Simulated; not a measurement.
## Run report: C, single-point calculation

C (Fm-3m, 1 atom in the cell), computed with DFT, PBE, PAW with the program's default frozen-core files, scalar-relativistic, no spin polarisation.

Its volume is 0.42 times that of the source entry. It belongs to a series of runs on one base structure; here: volume scaled by 0.425, to set the pressure. Figures and captions count atoms from 1; the log counts them from 0 in places.

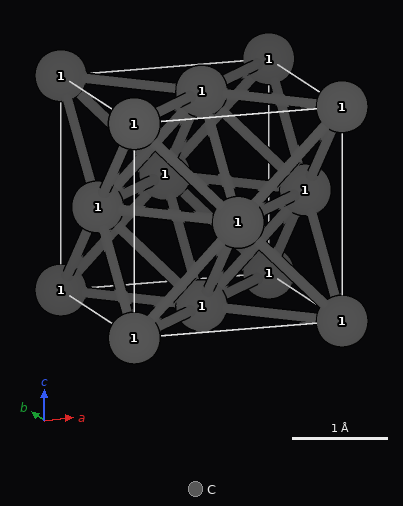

Fig. 1: The input geometry (ball-and-stick view of the cell 4 times as large as that of the calculation, set on its symmetry axes, seen slightly off an axis; atoms are numbered from 1 in the order of the input). Near neighbours in the crystal (not all of them lie inside the picture): C has 12 C at 1.64 Å.

## Summary

```csv
quantity,value
outcome,converged
space group (tolerance 0.01 Å),Fm-3m (225)
electrons treated,4
free energy,−242.3834 eV
Fermi energy,31.087 eV
pressure,598.67 GPa
largest force (length of the vector),under 0.001 eV/Å
hardware,"1 thread of Intel Xeon (Sapphire Rapids), 64 GiB of memory available, shared host"
wall time,1.5 s
peak memory,0.33 GiB
```

## Remarks

The cell is under a pressure of 599 GPa at this level, so it is not at its equilibrium volume.

## Input file
```yaml
crystal:
  lattice:
    - [0.0, 1.1596253956, 1.1596253956]
    - [1.1596253956, 0.0, 1.1596253956]
    - [1.1596253956, 1.1596253956, 0.0]
  atoms:
    - { symbol: C, position: [0.0, 0.0, 0.0] }
kpoints:
  mp_grid: { grid: [29, 29, 29] }
scf:
  occupations: { method: fermi_dirac, width: 0.08 }
hamiltonian:
  xc: pbe
  pseudopotentials: { kind: paw }
output:
  forces: true
  stress: true
  eigenvalues: true
```

Launch command:
```bash
dft run input.yaml --threads 1 --pin off --max-ram 3584MiB --backend cpu --events-out ev --progress --plain --runs-dir out
```

## What the program printed
```
Engine: dft, x86_64-unknown-linux-gnu
Pseudopotentials: kind: paw
Pseudopotential: C, paw, valence charge 4, recommended cutoff 420 eV (normal), C.paw
Functional definition: PBE
  parameter kappa = 0.804
  parameter beta = 0.06672455060314922
  exchange = pbe_x(kappa = kappa, mu = beta*pi^2/3)
  correlation = pbe_c(beta = beta)
Crystal: 1 atoms, lattice volume = 3.119 Å³
Basis set: ecut = 420 eV, 59 PW (Γ), exchange–correlation on 24×24×24 points (8 copies of the dense FFT grid, shifted against one another)
Bands: 6, of which v1, the nominal top of the filled ones, is band 2 counted from 1 (1 counted from 0)
Symmetry: 48 space group operations
Space group: Fm-3m (ITA 225), of the structure as read, at distance tolerance 1.5e-5 Å
k-points: 680 of 24389
Non-local potential: C, projectors of the file, l = 0: 2, l = 1: 2, l = 2: 1
PAW form: soft (Blöchl's): semilocal exchange-correlation on the pseudo side does not see the compensation charge
PAW one-centre angular grid: C, 110 points (default); XC on 64 Gauss nodes
Initial density: superposition of atomic densities (neutral atoms: chi_scale 0, normalization atom), corrected by the library's trained network
Initial wavefunctions: pseudopotential atomic-orbital guess
Functional: x = pbe(κ = 0.804, μ = 0.2195149727645171), c = pbe(β = 0.06672455060314922)
SCF iter   1: F=—  HF=-242.378993 eV  |F-HF|=—  |Δ(HF+E_count)|=         —  Δρ=3.44e-2  dr2=8.85e-3  ethr=1.77e-3  ⟨swp⟩=3.7  Hψ=28940  notcnv=0
preconditioner: auto → none  [metal: Δε(μ)=0.055 eV  Ē_g=35.470 eV  σ=0.080 eV  W_gap=0.16  n_scr=0 (ndim 8)  ℏωp=42.1 eV  f_vac=0.000  D(μ)=0.17/eV (n_scr^D=0)]
SCF iter   2: F=—  HF=-242.382212 eV  |F-HF|=—  |Δ(HF+E_count)|=   3.22e-3  Δρ=1.65e-2  dr2=1.88e-3  ethr=2.21e-4  ⟨swp⟩=1.0  Hψ=9520  notcnv=0
SCF iter   3: F=—  HF=-242.383423 eV  |F-HF|=—  |Δ(HF+E_count)|=   1.21e-3  Δρ=5.07e-4  dr2=2.16e-6  ethr=4.70e-5  ⟨swp⟩=1.2  Hψ=4114  notcnv=0
SCF iter   4: F=—  HF=-242.383423 eV  |F-HF|=—  |Δ(HF+E_count)|=   2.84e-7  Δρ=2.12e-5  dr2=4.83e-9  ethr=5.40e-8  ⟨swp⟩=2.0  Hψ=5120  notcnv=0
iter 5 did not close the SCF: its close was put off for the readings that it lacked (scf_convergence_deferred on its scf_iter line)
SCF iter   5: F=-242.383423 eV  HF=-242.383423 eV  |F-HF|=2.25e-11  |Δ(HF+E_count)|=  4.51e-10  Δρ=1.55e-6  dr2=7.09e-12  ethr=1.21e-10  ⟨swp⟩=2.0  Hψ=5234  notcnv=0
SCF iter   6: F=-242.383423 eV  HF=-242.383423 eV  |F-HF|=1.14e-13  |Δ(HF+E_count)|=  2.40e-11  Δρ=1.11e-7  dr2=1.41e-13  ethr=1.00e-12  ⟨swp⟩=1.5  Hψ=11779  notcnv=0
SCF 1 converged in 6 iterations: F = -242.383423 eV  dr2 = 1.41e-13
  greatest PAW one-centre occupation: 0.703 electrons in one spin orbital (limit 2), on the C atom at site 0 (counted from 0), in its partial waves of l = 0
```

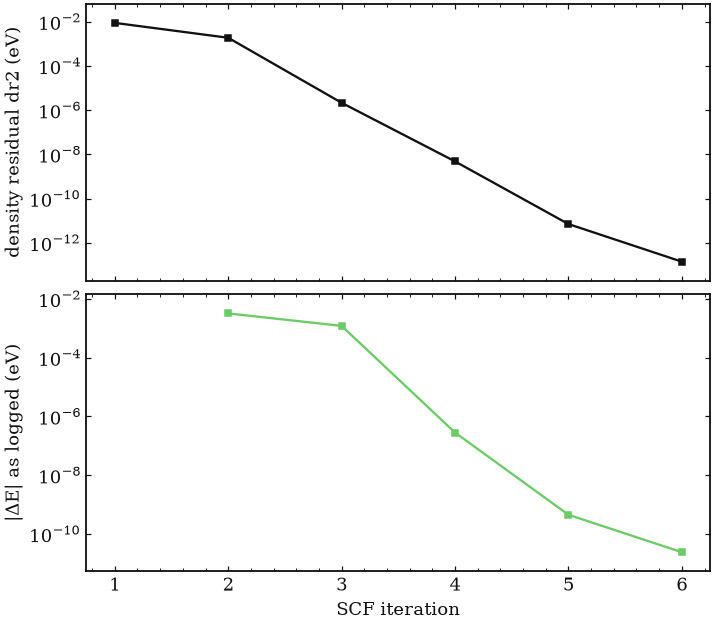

Fig. 2: Convergence of the self-consistent field: density residual dr2 and size of the energy change against the SCF iteration. The residual falls at every step.

```
SCF converged after 6 iterations
Free energy (F): -242.383423 eV
Harris-Foulkes:  -242.383423 eV  (|F-HF|=1.14e-13)
Internal energy: -242.379827 eV  (E = F + TS)
E sigma→0 (E₀):  -242.381625 eV
Entropy (-TS):   -0.003597 eV (-3.597 meV/atom)
Fermi energy:    31.086799 eV
--- Per-component energies (eV) ---
  E_band       = 65.548570
  E_kinetic    = 110.309556
  E_local      = -2.735378  (includes V_loc(G=0)·N_el)
  E_nonlocal   = 29.851587
  E_hartree    = 1.114655
  E_xc         = -53.805643
  E_vxc        = -67.269007  (∫ρ·V_xc dr)
  E_paw        = -99.384555  (= ΣΔE_a)
  E_vpaw       = -6.837503  (= ΣTr[D̂ρ^β])
  E_aug_tail   = 0.000005  (compensation charges beyond the density's cutoff)
  E_ewald      = -227.730054
  E_smearing   = -0.003597  (= −TS)
  E_closure    = 0.000000  (closes the sum)
  Σ components = -242.383423   (vs F -242.383423, Δ=0.00e0)
--- Forces (eV/Å), atoms counted from 1 ---
  atom   1  C     -0.00000000     0.00000000    -0.00000000
  max |Σ_I F_I| component: 7.19e-33 eV/Å
--- Stress (GPa, compression-positive) ---
      598.668564      -0.000000      -0.000000
       -0.000000     598.668564      -0.000000
        0.000000      -0.000000     598.668564
  P = ⅓ Tr σ = 598.6686 GPa (5986.686 kbar)
--- Band table (eV; the first three rows and the last of 680) ---
  k-point 0: bands = ["-4.1034", "47.8489", "47.8489", "47.8489", "74.5607", "74.5607"]
  k-point 1: bands = ["-4.0257", "47.4958", "47.7726", "47.7726", "73.4297", "74.7366"]
  k-point 2: bands = ["-3.7925", "46.4491", "47.5532", "47.5532", "71.6745", "75.2320"]
  k-point 679: bands = ["19.3091", "20.5088", "25.2563", "31.7055", "62.4839", "73.8500"]
```
